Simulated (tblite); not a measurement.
## Geometry relaxation of C$_{5}$H$_{11}$AlS$_{2}$

System: C$_{5}$H$_{11}$AlS$_{2}$.
Method: GFN2-xTB geometry optimisation, gas phase (tblite 0.8.0).

It belongs to a series of runs on one base structure; here: H on C replaced by C(S)CH3.

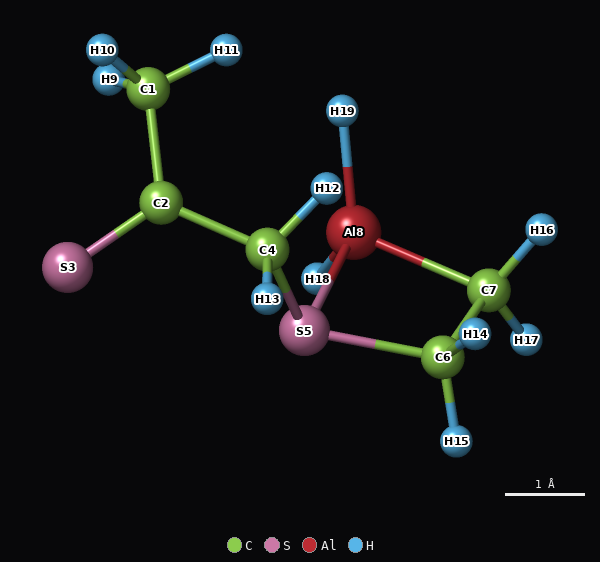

**Figure 1.** The input geometry (ball-and-stick view, seen at a tilt; atoms are numbered from 1 in the order of the input). Sticks mark near contacts. Bond lengths as drawn: Al–C 1.98 Å, Al–H 1.59 Å, Al–S 2.19 Å, C–C 1.50 to 1.54 Å, C–H 1.10 to 1.12 Å and C–S 1.46 to 1.80 Å.

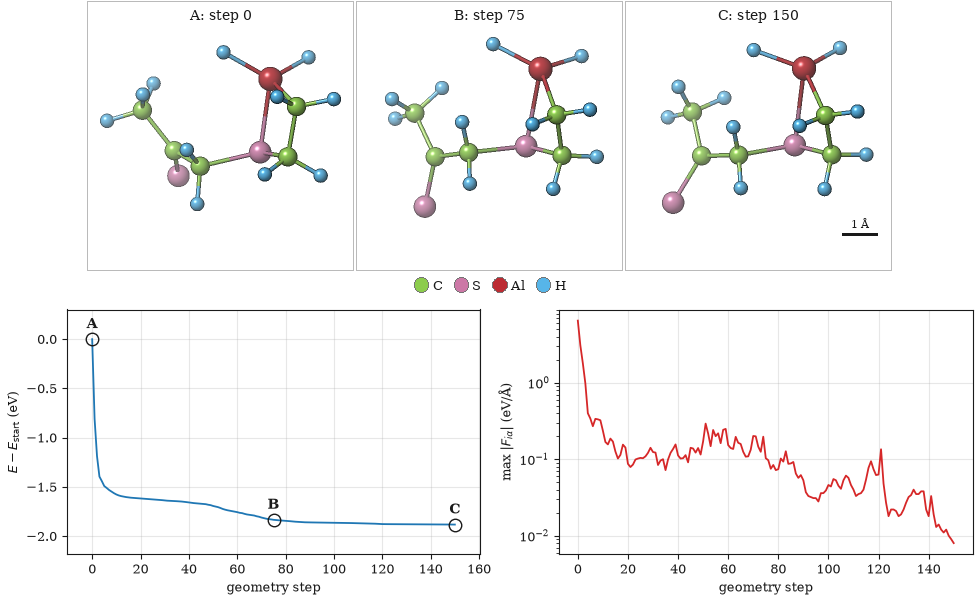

**Figure 2.** Frames of the relaxation (ball-and-stick view, seen at a tilt) above the curves, on which the letters mark them (steps are counted from 0).

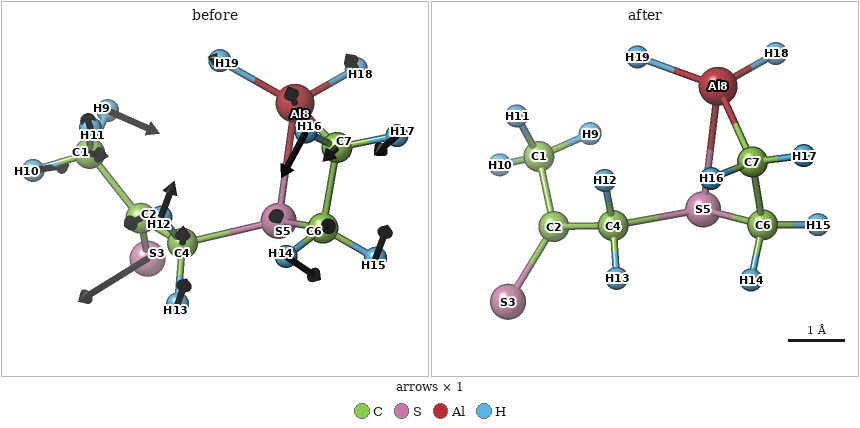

**Figure 3.** Before (left) and after (right) the relaxation, at one scale (ball-and-stick view, seen at a tilt). The black arrows give the displacements, at true length. After 150 geometry steps the energy has fallen by 1.882 eV. The largest force component goes from 6.5 to 0.008 eV/Å. The atom that moves furthest after the best rigid fit is S3 (2.07 Å). Largest moves by element: S 2.07 Å, H 1.15 Å, C 0.59 Å, Al 0.49 Å. Among the contacts that change: S5–Al8 2.188 → 2.505 Å, C2–S3 1.462 → 1.624 Å, C7–Al8 1.978 → 2.029 Å, C4–S5 1.798 → 1.842 Å. Among the angles that change: C4–S5–Al8 109.7° → 92.7°, S5–Al8–H18 112.1° → 98.0°, S5–Al8–H19 112.7° → 101.7°. (Atoms are counted from 1 in the order of the input.)

These pictures come from the run below.

**The input**
```
{"job": {"kind": "relax", "xc": "GFN2-xTB", "basis": "xTB"}, "charge": 0, "multiplicity": 1}
C      2.647700     1.006400    -0.402700
C      2.195400    -0.363100     0.006900
S      3.077300    -1.164500     0.853100
C      0.888400    -0.930400    -0.474000
S     -0.308100    -0.972200     0.867200
C     -1.965300    -1.220300     0.198400
C     -2.642600     0.154700     0.363200
Al    -1.094200     1.039200     1.219700
H      2.797900     1.644300     0.495800
H      3.583900     0.949400    -0.972300
H      1.871900     1.495400    -1.043700
H      0.475500    -0.330600    -1.295800
H      1.028300    -1.967700    -0.844700
H     -1.909900    -1.517800    -0.871000
H     -2.491200    -1.989400     0.794100
H     -2.897700     0.609300    -0.601100
H     -3.520600     0.100900     1.047300
H     -1.328400     1.329000     2.766900
H     -0.418200     2.136500     0.286100
```

The first line tells a small driver script what to run in tblite; the rest is the geometry in Å.

Launch command:
```bash
OMP_NUM_THREADS=1 python <driver script> task.json out
```

**The program's output**
```
step      E/eV     max force
  0    -647.16638   11.055
  1    -647.97599    5.228
  2    -648.35366    2.784
  3    -648.56132    1.452
  4    -648.60770    0.521
  5    -648.65754    0.361
  6    -648.67689    0.429
  7    -648.69771    0.395
  8    -648.71359    0.365
  9    -648.72975    0.364
 10    -648.74303    0.312
 11    -648.75291    0.281
 12    -648.75989    0.229
 13    -648.76510    0.236
 14    -648.76942    0.204
 15    -648.77318    0.155
 16    -648.77584    0.115
 17    -648.77773    0.119
 18    -648.77960    0.155
 19    -648.78168    0.145
 20    -648.78361    0.096
 21    -648.78517    0.102
 22    -648.78662    0.117
 23    -648.78831    0.123
 24    -648.79029    0.114
 25    -648.79230    0.113
 26    -648.79410    0.144
 27    -648.79584    0.166
 28    -648.79796    0.167
 29    -648.80077    0.153
 30    -648.80372    0.144
 31    -648.80602    0.143
 32    -648.80763    0.114
 33    -648.80876    0.097
 34    -648.80994    0.103
 35    -648.81135    0.104
 36    -648.81293    0.136
 37    -648.81481    0.165
 38    -648.81728    0.179
 39    -648.82056    0.173
 40    -648.82424    0.154
 41    -648.82767    0.136
 42    -648.83050    0.111
 43    -648.83292    0.131
 44    -648.83526    0.103
 45    -648.83727    0.176
 46    -648.83924    0.138
 47    -648.84165    0.147
 48    -648.84734    0.161
 49    -648.85142    0.141
 50    -648.85966    0.192
 51    -648.86582    0.361
 52    -648.87124    0.248
 53    -648.87990    0.189
 54    -648.89002    0.244
 55    -648.89741    0.203
 56    -648.90357    0.226
 57    -648.90822    0.211
 58    -648.91211    0.270
 59    -648.91762    0.252
 60    -648.92245    0.155
 61    -648.92925    0.151
 62    -648.93236    0.147
 63    -648.93979    0.205
 64    -648.94586    0.170
 65    -648.94966    0.174
 66    -648.95346    0.155
 67    -648.95675    0.127
 68    -648.96415    0.154
 69    -648.96913    0.173
 70    -648.97720    0.202
 71    -648.98321    0.202
 72    -648.98907    0.152
 73    -648.99338    0.152
 74    -648.99611    0.209
 75    -649.00034    0.123
 76    -649.00300    0.119
 77    -649.00489    0.100
 78    -649.00663    0.096
 79    -649.00842    0.092
 80    -649.01019    0.097
 81    -649.01229    0.112
 82    -649.01468    0.099
 83    -649.01735    0.142
 84    -649.01941    0.117
 85    -649.02112    0.120
 86    -649.02264    0.111
 87    -649.02422    0.078
 88    -649.02544    0.067
 89    -649.02620    0.063
 90    -649.02663    0.054
 91    -649.02700    0.042
 92    -649.02733    0.036
 93    -649.02761    0.033
 94    -649.02784    0.034
 95    -649.02807    0.035
 96    -649.02829    0.034
 97    -649.02851    0.036
 98    -649.02875    0.045
 99    -649.02907    0.052
100    -649.02950    0.060
101    -649.03003    0.060
102    -649.03055    0.058
103    -649.03101    0.059
104    -649.03146    0.051
105    -649.03197    0.053
106    -649.03254    0.058
107    -649.03317    0.066
108    -649.03380    0.061
109    -649.03446    0.067
110    -649.03499    0.049
111    -649.03545    0.053
112    -649.03578    0.042
113    -649.03618    0.046
114    -649.03668    0.056
115    -649.03748    0.073
116    -649.03853    0.086
117    -649.03981    0.094
118    -649.04126    0.088
119    -649.04274    0.082
120    -649.04364    0.088
121    -649.04349    0.176
122    -649.04427    0.061
123    -649.04442    0.032
124    -649.04452    0.022
125    -649.04475    0.025
126    -649.04491    0.028
127    -649.04511    0.027
128    -649.04523    0.021
129    -649.04535    0.020
130    -649.04548    0.023
131    -649.04562    0.032
132    -649.04581    0.037
133    -649.04610    0.044
134    -649.04639    0.049
135    -649.04664    0.041
136    -649.04692    0.038
137    -649.04726    0.038
138    -649.04761    0.039
139    -649.04782    0.024
140    -649.04793    0.020
141    -649.04794    0.040
142    -649.04805    0.020
143    -649.04811    0.016
144    -649.04823    0.016
145    -649.04830    0.016
146    -649.04835    0.014
147    -649.04839    0.016
148    -649.04844    0.013
149    -649.04847    0.011
150    -649.04850    0.009
```

**Trajectory as extended XYZ (Å, eV, eV/Å), 6 of the 151 frames kept, from step=0 to step=150**
```
19
Properties=species:S:1:pos:R:3:forces:R:3 step=0 energy=-647.16638
C     2.6477    1.0064   -0.4027   -1.2490   1.0660  -0.6800
C     2.1954   -0.3631    0.0069   -5.2360   5.3130  -5.4210
S     3.0773   -1.1645    0.8531    6.4830  -6.2320   6.4300
C     0.8884   -0.9304   -0.4740   -0.0770   0.0670  -1.7400
S    -0.3081   -0.9722    0.8672    1.4640  -2.6220   1.1780
C    -1.9653   -1.2203    0.1984   -1.3180   0.2680  -0.9160
C    -2.6426    0.1547    0.3632   -0.3580   0.0140   0.3590
Al   -1.0942    1.0392    1.2197   -1.0240   3.5380   0.7810
H     2.7979    1.6443    0.4958    0.0070  -0.4600  -0.5940
H     3.5839    0.9494   -0.9723   -0.2420   0.0060   0.3000
H     1.8719    1.4954   -1.0437    0.6550  -0.1590   0.4460
H     0.4755   -0.3306   -1.2958   -0.0270  -0.0110   0.0460
H     1.0283   -1.9677   -0.8447   -0.0080   0.4180   0.3030
H    -1.9099   -1.5178   -0.8710    0.0930  -0.1060   0.7130
H    -2.4912   -1.9894    0.7941    0.5910   0.1710  -0.3450
H    -2.8977    0.6093   -0.6011   -0.5510  -0.3790   0.0760
H    -3.5206    0.1009    1.0473    0.0900  -0.1240  -0.8660
H    -1.3284    1.3290    2.7669    0.4330  -0.3290  -0.2650
H    -0.4182    2.1365    0.2861    0.2730  -0.4400   0.1940
19
Properties=species:S:1:pos:R:3:forces:R:3 step=30 energy=-648.80372
C     2.5765    0.9894   -0.4214    0.0310   0.0540  -0.0130
C     2.1684   -0.3881   -0.0430    0.0610  -0.0300  -0.0130
S     3.1504   -1.3644    0.8108   -0.0120   0.0100  -0.0560
C     0.8167   -0.8587   -0.4522   -0.0220  -0.0080   0.0080
S    -0.2428   -1.0219    1.0483   -0.1240  -0.0740   0.0040
C    -1.8906   -1.1786    0.2235    0.0710  -0.0680   0.0350
C    -2.6344    0.1593    0.2870    0.0150   0.1160   0.0150
Al   -1.2053    1.2624    1.2131    0.0280   0.0370   0.0080
H     2.7196    1.5882    0.4779    0.0120   0.0090   0.0430
H     3.5326    0.9651   -0.9408    0.0640  -0.0160   0.0180
H     1.8405    1.4808   -1.0502   -0.0310   0.0020  -0.0280
H     0.3185   -0.1686   -1.1360    0.0330   0.0190   0.0040
H     0.8628   -1.8646   -0.8717    0.0120   0.0070  -0.0420
H    -1.6856   -1.5153   -0.7895    0.0110  -0.0130  -0.0580
H    -2.3977   -1.9851    0.7460   -0.0210  -0.0420   0.1180
H    -2.9900    0.4239   -0.7151   -0.0290   0.0010  -0.0600
H    -3.5468    0.0293    0.8859   -0.0210  -0.0100   0.0140
H    -1.2042    1.3621    2.7678   -0.0140   0.0410  -0.0700
H    -0.1983    2.0941    0.3528   -0.0630  -0.0360   0.0730
19
Properties=species:S:1:pos:R:3:forces:R:3 step=60 energy=-648.92245
C     2.7110    0.9598   -0.3292   -0.0540  -0.0030  -0.0160
C     2.1548   -0.4175   -0.2873   -0.0610   0.0280  -0.0250
S     3.0770   -1.7139    0.0346    0.0980  -0.0430  -0.0340
C     0.6884   -0.5962   -0.5145   -0.0140   0.0130   0.0620
S    -0.1416   -0.9432    1.0941    0.0570   0.0250   0.0680
C    -1.8387   -1.2758    0.4818   -0.0240   0.0130  -0.0270
C    -2.5582    0.0492    0.1485    0.0200  -0.1530  -0.0180
Al   -1.2585    1.2783    1.0849   -0.0220   0.0440   0.1450
H     2.4300    1.4904    0.5837    0.0070  -0.0470   0.0520
H     3.7948    0.9450   -0.4121   -0.0140  -0.0600   0.0860
H     2.2943    1.5291   -1.1562   -0.0520   0.0000  -0.1100
H     0.2093    0.2972   -0.9330    0.0480  -0.0150  -0.0790
H     0.4998   -1.4741   -1.1333    0.0160   0.0210  -0.0050
H    -1.7288   -1.9569   -0.3635   -0.0540   0.0250   0.0230
H    -2.3003   -1.8233    1.3052   -0.0190   0.0730  -0.0530
H    -2.8075    0.0720   -0.9185    0.0360  -0.0120  -0.0430
H    -3.5323    0.0535    0.6645    0.0350  -0.0190  -0.0270
H    -1.6067    1.4381    2.5910    0.0730   0.0120   0.0020
H    -0.0965    2.0976    0.4525   -0.0750   0.0980  -0.0030
19
Properties=species:S:1:pos:R:3:forces:R:3 step=90 energy=-649.02663
C     2.6980    0.8799   -0.2108    0.0180   0.0060  -0.0050
C     2.1109   -0.4516   -0.5045    0.0110   0.0040   0.0240
S     3.0256   -1.7697   -0.7619   -0.0320   0.0180  -0.0080
C     0.6264   -0.5307   -0.5678    0.0090   0.0000  -0.0050
S    -0.0473   -0.7799    1.1336   -0.0040  -0.0060  -0.0280
C    -1.7611   -1.2392    0.6863   -0.0010   0.0050   0.0000
C    -2.4819   -0.0201    0.0943    0.0080   0.0030  -0.0120
Al   -1.3751    1.3342    1.1182    0.0080   0.0020   0.0030
H     2.1330    1.3942    0.5688    0.0020  -0.0530   0.0080
H     3.7422    0.7835    0.0766   -0.0240   0.0270   0.0090
H     2.6432    1.4971   -1.1105    0.0020   0.0090   0.0100
H     0.1922    0.3975   -0.9583   -0.0200   0.0020  -0.0110
H     0.3067   -1.3943   -1.1488   -0.0060  -0.0180   0.0020
H    -1.7086   -2.1113    0.0322    0.0010  -0.0110   0.0280
H    -2.2013   -1.5408    1.6379    0.0000   0.0010  -0.0140
H    -2.3478   -0.0261   -0.9991   -0.0150   0.0110   0.0060
H    -3.5617   -0.1412    0.2486    0.0280  -0.0170   0.0100
H    -1.6183    1.4248    2.6506    0.0020   0.0150  -0.0180
H    -0.3848    2.3030    0.4079    0.0150   0.0030   0.0000
19
Properties=species:S:1:pos:R:3:forces:R:3 step=120 energy=-649.04364
C     2.6340    0.8501   -0.0564   -0.0120   0.0230  -0.0470
C     2.1006   -0.4255   -0.5955    0.0050  -0.0280   0.0040
S     3.0595   -1.6003   -1.1805   -0.0320   0.0350   0.0210
C     0.6221   -0.5885   -0.6029    0.0020  -0.0190  -0.0440
S    -0.0117   -0.7590    1.1193   -0.0300   0.0210  -0.0060
C    -1.7420   -1.2159    0.7368    0.0120   0.0320  -0.0060
C    -2.4578   -0.0252    0.0802    0.0000  -0.0480  -0.0300
Al   -1.3075    1.3771    0.9870    0.0010  -0.0240  -0.0090
H     2.0874    1.1409    0.8433    0.0400   0.0010  -0.0150
H     3.6962    0.7616    0.1544   -0.0010   0.0270   0.0140
H     2.4925    1.6443   -0.7964   -0.0040  -0.0610   0.0630
H     0.1352    0.2936   -1.0424   -0.0090  -0.0030   0.0220
H     0.3364   -1.4963   -1.1344   -0.0080   0.0120   0.0020
H    -1.7137   -2.1354    0.1496   -0.0220   0.0160  -0.0100
H    -2.1699   -1.4405    1.7143    0.0180  -0.0130   0.0080
H    -2.3875   -0.1214   -1.0145    0.0190   0.0120   0.0150
H    -3.5307   -0.1058    0.2991    0.0190  -0.0040   0.0130
H    -1.5498    1.5677    2.5070    0.0060   0.0140   0.0200
H    -0.3031    2.2879    0.2252   -0.0050   0.0070  -0.0170
19
Properties=species:S:1:pos:R:3:forces:R:3 step=150 energy=-649.04850
C     2.6104    0.8409   -0.0017    0.0030  -0.0080  -0.0030
C     2.1026   -0.4221   -0.5915    0.0010  -0.0080  -0.0010
S     3.0845   -1.5601   -1.2069   -0.0070   0.0030  -0.0020
C     0.6271   -0.6126   -0.6129    0.0030   0.0030  -0.0040
S    -0.0164   -0.7606    1.1063   -0.0030  -0.0010  -0.0010
C    -1.7442   -1.2196    0.7239   -0.0020  -0.0020   0.0060
C    -2.4707   -0.0184    0.1033    0.0080   0.0030   0.0040
Al   -1.2820    1.3948    0.9451   -0.0060  -0.0050  -0.0010
H     2.1686    0.9985    0.9845    0.0060   0.0010   0.0050
H     3.6940    0.8248    0.0759   -0.0010  -0.0010  -0.0020
H     2.3096    1.6849   -0.6249   -0.0050   0.0040  -0.0020
H     0.1260    0.2529   -1.0687    0.0060   0.0050   0.0020
H     0.3607   -1.5319   -1.1340    0.0060   0.0030   0.0030
H    -1.7178   -2.1200    0.1078    0.0050   0.0020  -0.0010
H    -2.1606   -1.4798    1.6974   -0.0030   0.0060   0.0030
H    -2.4138   -0.0930   -0.9942   -0.0040  -0.0020  -0.0040
H    -3.5390   -0.1030    0.3375    0.0000   0.0010  -0.0030
H    -1.4306    1.6709    2.4645   -0.0050  -0.0010  -0.0010
H    -0.3181    2.2626    0.0819   -0.0040  -0.0040   0.0010
```

**Results in brief**

| quantity | value |
| --- | --- |
| outcome | converged |
| total energy | −649.0485 eV |
| hardware | 1 CPU thread, shared host |
| wall time | 2.6 s |
| peak memory | 0.18 GiB |

Hardware used: one thread of Arm Neoverse N1. The machine was shared with other jobs.
